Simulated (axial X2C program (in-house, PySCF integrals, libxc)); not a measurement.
Run report: SbMn, relativistic diatomic calculation

- system: SbMn, single determinant with M_S = 2 and |Λ| = 1.
- method: HF, spin-free X2C-1e, Sb dyall-cv3z, Mn dyall-cv3z (cores contracted) (axial X2C program (in-house, PySCF integrals, libxc))

### Input
```
{"zs": [51, 25], "q": 0, "bas": ["dyall-cv3z", "dyall-cv3z"], "levels": ["PBE0", "HF", "BLYP"], "cc": true, "r0": 2.59, "thr": -1.0, "nmax": 90, "npts": 10, "nst": 2, "ntry": 6}
```

The line is the task of a batch: nuclear charges, charge, bases, the levels to run, a first guess of the distance and further settings. This report covers HF without spin-orbit coupling. The log is that of the reference distance 2.501 Å.

The run was one of a batch that the task file lists, launched with:
```bash
python <driver script> task.json out
```

### Output
```
spin-free X2C-1e  HF
basis functions 232  fitting functions 1248  grid points 5800
iter        total energy     max residual
   1      -7635.354702342     3.79e-01
   2      -7635.410526444     2.03e-02
   3      -7635.419307549     9.00e-03
   4      -7635.421620685     4.54e-03
   5      -7635.423660153     3.23e-03
   6      -7635.424539370     2.30e-03
   7      -7635.425099438     1.09e-03
   8      -7635.425299308     3.97e-04
   9      -7635.425309723     1.83e-04
  10      -7635.425313027     9.98e-05
  11      -7635.425313741     7.74e-05
  12      -7635.425314179     5.67e-05
  13      -7635.425314381     3.74e-05
  14      -7635.425314525     2.44e-05
  15      -7635.425314605     4.62e-06
  16      -7635.425314612     8.79e-07
  17      -7635.425314612     4.00e-07
converged
one-electron -11035.05360184  Coulomb 3350.83102601  exact exchange -220.97520736  xc functional 0.00000000  nuclear repulsion 269.77246858
correlated 12  virtual 322  natural virtual 90  E(MP2) -0.208914337  MP2 remainder -0.013573287
iter   CCSD correlation   residual
   1     -0.211184429   1.21e-01
   2     -0.218606630   6.32e-02
   3     -0.221197549   3.80e-02
   4     -0.223019801   2.41e-02
   5     -0.223665875   9.70e-03
   6     -0.223746877   3.94e-03
   7     -0.223780910   1.95e-03
   8     -0.223777969   1.08e-03
   9     -0.223780993   5.85e-04
  10     -0.223784780   2.79e-04
  11     -0.223786009   1.31e-04
  12     -0.223786903   6.17e-05
  13     -0.223786973   3.45e-05
  14     -0.223787531   1.97e-05
  15     -0.223787911   1.09e-05
  16     -0.223788172   5.57e-06
  17     -0.223788215   2.53e-06
  18     -0.223788214   1.36e-06
(T) -0.009709230291022625  T1 0.0648  D1 0.1528  max T2 0.091
```

### The points of the curve

```
R (Å)   E (hartree)  dipole (D; origin at the first atom, positive when the second is positive)  highest filled (eV)  lowest empty (eV)
2.276  −7635.396776                                                                        3.20                −6.29              −0.38
2.351  −7635.409760                                                                        3.33                −6.19              −0.35
2.426  −7635.419016                                                                        3.47                −6.10              −0.33
2.501  −7635.425315                                                                        3.63                −6.01              −0.34
2.588  −7635.429774                                                                        3.83                −5.90              −0.33
2.676  −7635.431852                                                                        4.05                −5.79              −0.32
2.789  −7635.431955                                                                        4.37                −5.66              −0.31
```

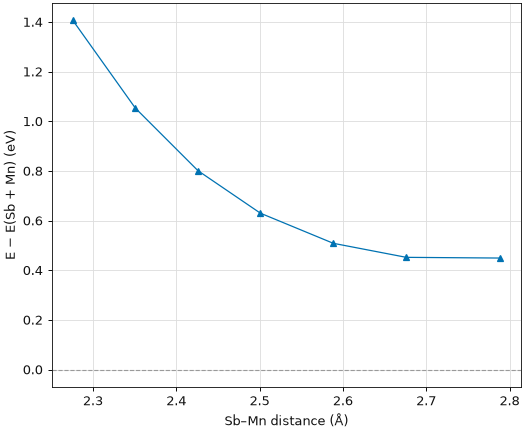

Fig. 1: Energy at 7 bond lengths, for one set of occupations held fixed; the line joins the points. The lowest point is at 2.79 Å, the end of the range, so no minimum is bracketed. The whole curve lies above Sb + Mn, so the molecule isn't bound against them at this level.

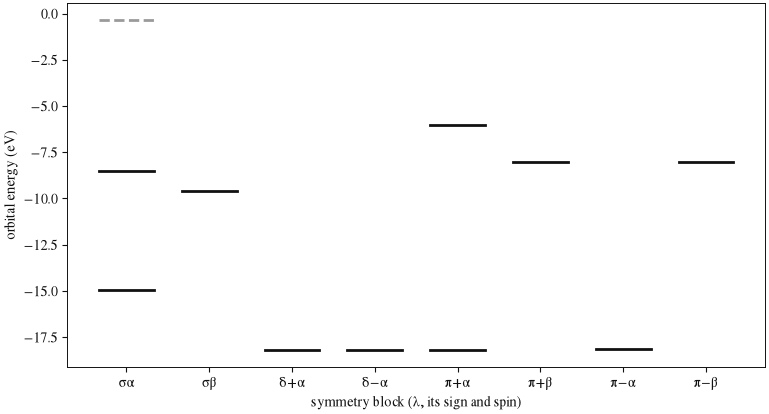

Fig. 2: Orbital energies near the frontier at 2.50 Å, filled (solid) and empty (dashed); a label such as π−α means λ = −1 and α spin. The highest filled orbital (π+α; 68 % Sb p, 29 % Mn p) lies at −6.01 eV, the lowest empty one (σα; 52 % Sb p, 34 % Mn p) at −0.34 eV.

### Summary

```tsv
quantity	value
outcome	converged
largest ⟨S²⟩ along the curve	7.80
hardware	1 thread of Arm Neoverse V1, 24 GiB of memory available, shared host
wall time	4.5 s
```

### Notes

Hartree–Fock lacks correlation, so it usually binds too weakly. ⟨S²⟩ reaches 7.80 where a pure state of this multiplicity has 6.00, so the determinant is spin-contaminated. Limits: 7 of the 10 points asked for were kept.
